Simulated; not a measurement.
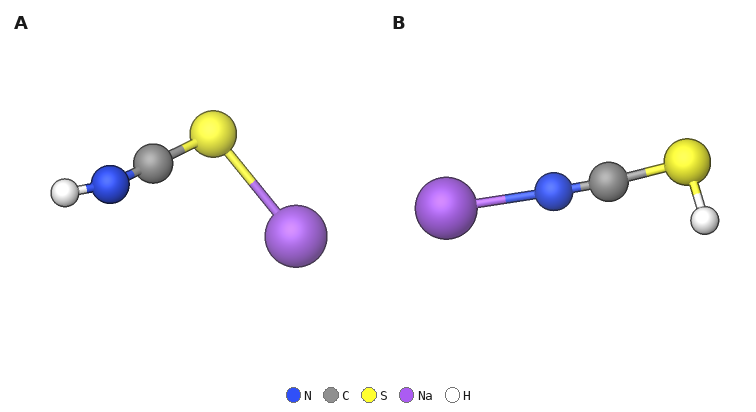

2 stationary structures of one formula. The species has charge +1 and is a spin singlet. Geometries: PBE0-D4/def2-TZVP. Electronic energies: RHF-CCSD(T) (frozen core)/def2-TZVPP, without zero-point energy. No frequency run is at hand to confirm each as a minimum.

**Rank them by energy, lowest first.**

B is lowest; A lies 23.1 kJ/mol above it.

Give E(B) − E(A) in kJ/mol at these levels too: PBE0-D4/def2-TZVPP; PBE0-D4/def2-TZVP; B3LYP-D4/def2-TZVPP; RHF-CCSD(T) (frozen core)/def2-TZVPP; PBE-D4/def2-TZVPP; r2SCAN-D4/def2-TZVPP; ωB97M-V/def2-TZVPP.

| level | E(B) − E(A) (kJ/mol) |
| --- | --- |
| PBE0-D4/def2-TZVPP | −0.7 |
| PBE0-D4/def2-TZVP | −1.3 |
| B3LYP-D4/def2-TZVPP | −5.4 |
| RHF-CCSD(T) (frozen core)/def2-TZVPP | −23.1 |
| PBE-D4/def2-TZVPP | +4.8 |
| r2SCAN-D4/def2-TZVPP | +2.7 |
| ωB97M-V/def2-TZVPP | −14.3 |

Cost: 14 timed runs behind this (inputs of 5 atoms) took 1.7 to 34 s of wall time each (median 3.6 s), on 2 threads of Arm Neoverse V1. The hosts were shared with other jobs. The program was a development build.
